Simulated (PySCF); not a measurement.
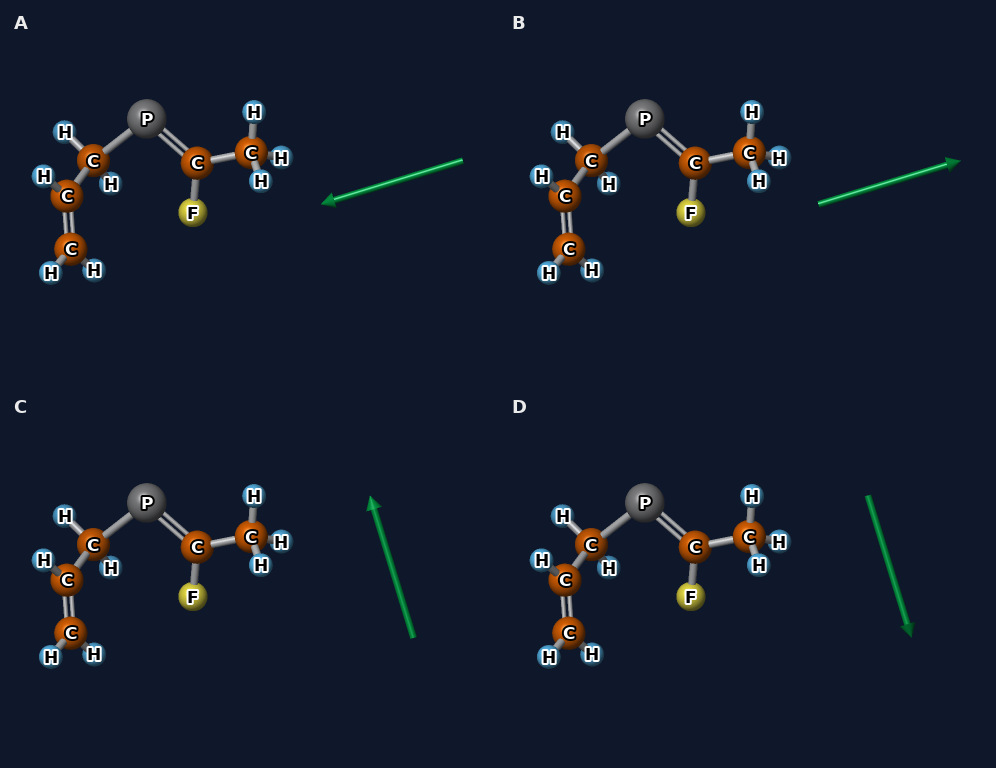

The same molecule four times, each with an arrow. The geometry was computed by an optimisation with PBE0-D3(BJ)/def2-SVP. No frequency run is at hand to confirm it as a minimum. Level of theory: CAM-B3LYP/def2-SVPD in acetonitrile (IEF-PCM) (PySCF 2.14.0).

**Which arrow points along the dipole moment, from the negative to the positive end?**

B. The dipole moment is 0.88 D.

Cost: the TDDFT CAM-B3LYP/def2-SVPD run behind this (15 atoms in its input) took 40 s on one thread of Arm Neoverse V2, with a peak memory of 1 GiB. The host was shared, so the time is rough.
